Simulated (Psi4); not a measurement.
Single-point calculation of AlH4 (charge −1)

- system: AlH4, charge −1, SMILES [H][Al-]([H])([H])[H]
- method: AQCC/DZ, RHF (Psi4 1.11)

The geometry comes from this level: GFN2-xTB.

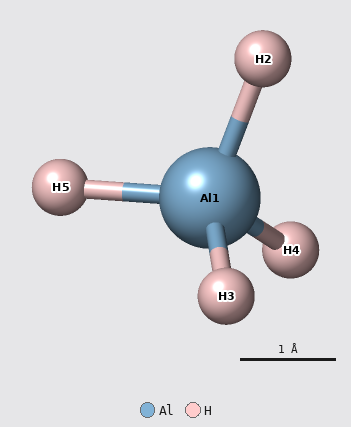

**Figure 1.** The structure as given in the input (ball-and-stick view, seen at a tilt; atoms are numbered from 1 in the order of the input). Sticks mark near contacts. Bond lengths as drawn: Al–H 1.63 Å.

### The input (input.dat)
```
memory 1.6 GB

molecule {
  -1 1
  Al    -0.001450    -0.001080    -0.000010
  H      0.012860    -0.019320     1.627070
  H      1.530040     0.013000    -0.552880
  H     -0.773910     1.334120    -0.520140
  H     -0.767540    -1.326720    -0.554050
  units angstrom
}

set {
  reference rhf
  freeze_core true
  qc_module ccenergy
  num_frozen_uocc 2
  soscf true
}

energy_value, wavefunction = energy('aqcc/DZ', return_wfn=True)
print_variables()
```

Launch command:
```bash
psi4 input.dat output.dat -n 1
```

### Log
```
Psi4 1.11 release

   => Loading Basis Set <=

    Name: DZ
    Role: ORBITAL
    Keyword: BASIS

         ---------------------------------------------------------
                                   SCF
                              RHF Reference
                        1 Threads,   1525 MiB Core
         ---------------------------------------------------------

  ==> Geometry <==

    Molecular point group: c1
    Full point group: C1

    Geometry (in Angstrom), charge = -1, multiplicity = 1:

       Center              X                  Y                   Z               Mass
    ------------   -----------------  -----------------  -----------------  -----------------
         AL          -0.000235603440    -0.000175483942    -0.000001299881    26.981538530000
         H            0.014074396560    -0.018415483942     1.627078700119     1.007825032230
         H            1.531254396560     0.013904516058    -0.552871299881     1.007825032230
         H           -0.772695603440     1.335024516058    -0.520131299881     1.007825032230
         H           -0.766325603440    -1.325815483942    -0.554041299881     1.007825032230

  Running in c1 symmetry.

  Rotational constants: A =      2.37033  B =      2.36588  C =      2.36450 [cm^-1]
  Rotational constants: A =  71060.68934  B =  70927.34177  C =  70885.78334 [MHz]
  Nuclear repulsion =   18.097726282604977

  Charge       = -1
  Multiplicity = 1
  Electrons    = 18
  Nalpha       = 9
  Nbeta        = 9

  ==> Algorithm <==

  SCF Algorithm Type is PK.
  DIIS enabled.
  MOM disabled.
  Fractional occupation disabled.
  Guess Type is SAD.
  Energy threshold   = 1.00e-08
  Density threshold  = 1.00e-08
  Integral threshold = 1.00e-12

  ==> Primary Basis <==

  Basis Set: DZ
    Blend: DZ
    Number of shells: 18
    Number of basis functions: 26
    Number of Cartesian functions: 26
    Spherical Harmonics?: false
    Max angular momentum: 1

  ==> Integral Setup <==

  Using in-core PK algorithm.
   Calculation information:
      Number of atoms:                   5
      Number of AO shells:              18
      Number of primitives:             36
      Number of atomic orbitals:        26
      Number of basis functions:        26

      Integral cutoff                 1.00e-12
      Number of threads:                 1

  Performing in-core PK
  Using 123552 doubles for integral storage.
  We computed 14706 shell quartets total.
  Whereas there are 14706 unique shell quartets.

  ==> DiskJK: Disk-Based J/K Matrices <==

    J tasked:                  Yes
    K tasked:                  Yes
    wK tasked:                  No
    Memory [MiB]:             1144
    Schwarz Cutoff:          1E-12

  Minimum eigenvalue in the overlap matrix is 3.1844813146E-02.
  Reciprocal condition number of the overlap matrix is 8.8455793129E-03.
    Using symmetric orthogonalization.

  ==> Pre-Iterations <==

  SCF Guess: Superposition of Atomic Densities via on-the-fly atomic UHF (no occupation information).

   -------------------------
    Irrep   Nso     Nmo
   -------------------------
     A         26      26
   -------------------------
    Total      26      26
   -------------------------

  ==> Iterations <==

                        Total Energy        Delta E     RMS |[F,P]|

   @RHF iter SAD:  -243.41118790619095   -2.43411e+02   0.00000e+00
   @RHF iter   1:  -244.17640858546261   -7.65221e-01   6.02376e-03 ADIIS/DIIS
   @RHF iter   2:  -244.18936411454175   -1.29555e-02   1.84782e-03 ADIIS/DIIS
   @RHF iter   3:  -244.18979131832387   -4.27204e-04   2.12514e-04 SOSCF, nmicro=5
   @RHF iter   4:  -244.18984095621425   -4.96379e-05   3.32193e-07 SOSCF, nmicro=5
   @RHF iter   5:  -244.18984095623819   -2.39311e-11   4.67177e-10 SOSCF, nmicro=conv
  Energy and wave function converged.

  ==> Post-Iterations <==

    Orbital Energies [Eh]
    ---------------------

    Doubly Occupied:

       1A    -58.214291     2A     -4.633417     3A     -2.947025
       4A     -2.947021     5A     -2.947017     6A     -0.358735
       7A     -0.187089     8A     -0.186824     9A     -0.186541

    Virtual:

      10A      0.380780    11A      0.381023    12A      0.381371
      13A      0.531450    14A      0.569458    15A      0.771032
      16A      0.771051    17A      0.771058    18A      1.531613
      19A      1.531710    20A      1.531847    21A      1.548476
      22A      5.455868    23A      5.590390    24A      5.590582
      25A      5.590634    26A    125.044691

    Final Occupation by Irrep:
              A
    DOCC [     9 ]
    NA   [     9 ]
    NB   [     9 ]

  @RHF Final Energy:  -244.18984095623819

   => Energetics <=

    Nuclear Repulsion Energy =             18.0977262826049774
    One-Electron Energy =                -379.3592165123320683
    Two-Electron Energy =                 117.0716492734888874
    Total Energy =                       -244.1898409562381858

Computation Completed

Properties will be evaluated at   0.000000,   0.000000,   0.000000 [a0]

Properties computed using the SCF density matrix

 Multipole Moments:

 ------------------------------------------------------------------------------------
     Multipole            Electronic (a.u.)      Nuclear  (a.u.)        Total (a.u.)
 ------------------------------------------------------------------------------------

 L = 1.  Multiply by 2.5417464519 to convert [e a0] to [Debye]
 Dipole X            :         -0.0123852            0.0061317           -0.0062536
 Dipole Y            :         -0.0090965            0.0045670           -0.0045294
 Dipole Z            :          0.0001899            0.0000338            0.0002237
 Magnitude           :                                                    0.0077248

 ------------------------------------------------------------------------------------

	total time  =          0 seconds =       0.00 minutes
 MINTS: Wrapper to libmints.

   Calculation information:
      Number of threads:                 1
      Number of atoms:                   5
      Number of AO shells:              18
      Number of SO shells:              18
      Number of primitives:             36
      Number of atomic orbitals:        26
      Number of basis functions:        26

      Number of irreps:                  1
      Integral cutoff                 1.00e-12
      Number of functions per irrep: [  26 ]

 OEINTS: Overlap, kinetic, potential, dipole, and quadrupole integrals
         stored in file 35.

      Computing two-electron integrals...done
      Computed 49696 non-zero two-electron integrals.
        Stored in file 33.

        ==> Transform all two-electron integrals <==

	Presorting SO-basis two-electron integrals.
	Sorting File: SO Ints (nn|nn) nbuckets = 1
	Constructing frozen core operators
	Starting first half-transformation.
	Sorting half-transformed integrals.
	First half integral transformation complete.
	Starting second half-transformation.
	Two-electron integral transformation complete.

	total time  =          0 seconds =       0.00 minutes

        **********************************************************
        *                                                        *
        *                   CCSD Integral Sort                   *
        *                                                        *
        **********************************************************

        CC integral sort will use                      0.66 mb

        Number of (ab|cd) temporary files:                2
        Number of (ab|ci) temporary files:                3
        Starting temporary file number:                 270

        Initial sort........done.

        Sort (IJ|KL)........done.
        Sort (IJ|KA) 1/2....done.
        Sort (IJ|KA) 2/2....done.
        Sort (IA|JB)........done.
        Sort (IJ|AB)........done.
        Sort (IA|BC) 1/3....done.
        Sort (IA|BC) 2/3....done.
        Sort (IA|BC) 3/3....done.
        Sort (AB|CD) 1/2....done.
        Sort (AB|CD) 2/2....done.

	total time  =          0 seconds =       0.00 minutes

        *******************************************************
        *                                                     *
        *                        AQCC                         *
        *         Averaged Quadratic Coupled Cluster          *
        *                                                     *
        *                                                     *
        *******************************************************

  ==> Input parameters <==

        Freeze core orbitals?                 yes
        Use frozen natural orbitals?           no
        r_convergence:                  1.000e-07
        e_convergence:                  1.000e-06
        Number of DIIS vectors:                 8
        Number of frozen core orbitals:         5
        Number of active occupied orbitals:     4
        Number of active virtual orbitals:     15
        Number of frozen virtual orbitals:      2

  ==> Memory <==

        available memory =                           1525.88 mb
        minimum memory requirements for QCISD =         0.09 mb
        (T) algorithm:                                  0.07 mb (low-memory)
        memory requirements for QCISD(T) =              0.07 mb

  ==> Define tiling <==

        v(ab,cd) diagrams will be evaluated in   1 blocks.
        v(ab,ci) diagrams will be evaluated in   1 blocks over ov2.
        v(ab,ci) diagrams will be evaluated in   1 blocks over ov.

  Allocate cpu memory (     0.20 mb).....done.
  Initialize cpu memory..................done.

  Begin AQCC iterations

   Iter  DIIS          Energy       d(Energy)          |d(T)|     time
      0   0 1   -0.0545605674   -0.0545605674    0.1602941575        0
      1   1 1   -0.0678897386   -0.0133291712    0.0469389755        1
      2   2 1   -0.0736942269   -0.0058044883    0.0196731075        0
      3   3 1   -0.0748641900   -0.0011699631    0.0039171230        0
      4   4 1   -0.0749100974   -0.0000459074    0.0008092441        0
      5   5 1   -0.0749119399   -0.0000018424    0.0002118379        0
      6   6 1   -0.0749120846   -0.0000001447    0.0000432916        0
      7   7 1   -0.0749120913   -0.0000000068    0.0000105599        0
      8   8 1   -0.0749120917   -0.0000000004    0.0000029880        0
      9   8 2   -0.0749120918   -0.0000000000    0.0000007276        0
     10   8 3   -0.0749120918   -0.0000000000    0.0000001682        0
     11   8 4   -0.0749120918   -0.0000000000    0.0000000367        0

  AQCC iterations converged!

  AQCC variational energy:      -0.074912091759
  AQCC transition energy:       -0.074912092759

        OS SCS-MP2 correlation energy:          -0.061700012481
        SS SCS-MP2 correlation energy:          -0.001047963431
        SCS-MP2 correlation energy:             -0.062747975912
      * SCS-MP2 total energy:                 -244.252588932150

        OS MP2 correlation energy:              -0.051416677067
        SS MP2 correlation energy:              -0.003143890293
        MP2 correlation energy:                 -0.054560567360
      * MP2 total energy:                     -244.244401523598

        OS AQCC correlation energy:             -0.071027282282
        SS AQCC correlation energy:             -0.003884810477
        AQCC correlation energy:                -0.074912091759
      * AQCC total energy:                    -244.264753047997

  Total time for AQCC iterations:       0.01 s (user)
                                        0.02 s (system)
                                           1 s (total)

  Time per iteration:                   0.00 s (user)
                                        0.00 s (system)
                                        0.09 s (total)

	total time  =          1 seconds =       0.02 minutes

  Variable Map:
  ----------------------------------------------------------------------------
  "AQCC CORRELATION ENERGY"               =>      -0.074912091759
  "AQCC DOUBLES ENERGY"                   =>      -0.074912092759
  "AQCC OPPOSITE-SPIN CORRELATION ENERGY" =>      -0.071027282282
  "AQCC SAME-SPIN CORRELATION ENERGY"     =>      -0.003884810477
  "AQCC SINGLES ENERGY"                   =>       0.000000000000
  "AQCC TOTAL ENERGY"                     =>    -244.264753047997
  "CURRENT CORRELATION ENERGY"            =>      -0.074912091759
  "CURRENT ENERGY"                        =>    -244.264753047997
  "CURRENT REFERENCE ENERGY"              =>    -244.189840956238
  "DD SOLVATION ENERGY"                   =>       0.000000000000
  "HF KINETIC ENERGY"                     =>     244.343952532770
  "HF POTENTIAL ENERGY"                   =>    -488.533793489008
  "HF TOTAL ENERGY"                       =>    -244.189840956238
  "HF VIRIAL RATIO"                       =>       1.999369284261
  "MP2 CORRELATION ENERGY"                =>      -0.054560567360
  "MP2 DOUBLES ENERGY"                    =>      -0.054560567360
  "MP2 OPPOSITE-SPIN CORRELATION ENERGY"  =>      -0.051416677067
  "MP2 SAME-SPIN CORRELATION ENERGY"      =>      -0.003143890293
  "MP2 SINGLES ENERGY"                    =>       0.000000000000
  "MP2 TOTAL ENERGY"                      =>    -244.244401523598
  "NUCLEAR REPULSION ENERGY"              =>      18.097726282605
  "ONE-ELECTRON ENERGY"                   =>    -379.359216512332
  "PCM POLARIZATION ENERGY"               =>       0.000000000000
  "PE ENERGY"                             =>       0.000000000000
  "SCF ITERATION ENERGY"                  =>    -244.189840956238
  "SCF ITERATIONS"                        =>       5.000000000000
  "SCF TOTAL ENERGY"                      =>    -244.189840956238
  "TWO-ELECTRON ENERGY"                   =>     117.071649273489

  Array Variable Map:
  ----------------------------------------------------------------------------
  "CURRENT DIPOLE"                        =>      -0.006253560504 ... 0.000223743612 1 by 3
  "SCF DIPOLE"                            =>      -0.006253560504 ... 0.000223743612 1 by 3
  "SCF TOTAL ENERGIES"                    =>    -243.411187906191 ... -244.189840956238 1 by 6

    Psi4 run time: 0:00:01.06
```

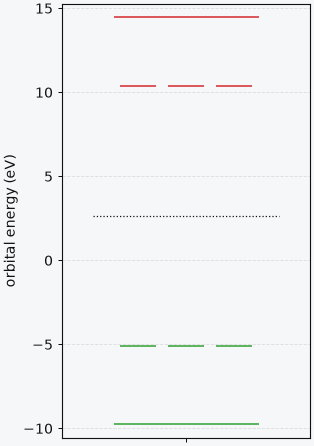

**Figure 2.** Orbital energies near the frontier (SCF reference); the dotted line parts filled from empty levels, and levels within 0.02 eV of each other stand side by side. Highest filled −5.08 eV, lowest empty 10.36 eV, 15.44 eV apart.

### Results in brief

- outcome: converged
- total energy: −244.264753 hartree
- SCF energy: −244.189841 hartree
- MP2 energy: −244.244402 hartree
- correlation energy: −0.074912 hartree
- basis functions: 26
- HOMO of the SCF reference: −5.08 eV
- LUMO of the SCF reference: 10.36 eV
- hardware: 1 thread of AMD EPYC (Zen 5), 64 GiB of memory available, shared host
- wall time: 1.7 s
- peak memory: 0.18 GiB

### Notes

Settings chosen away from the usual ones: qc_module set to ccenergy; num_frozen_uocc set to 2; soscf set to true.
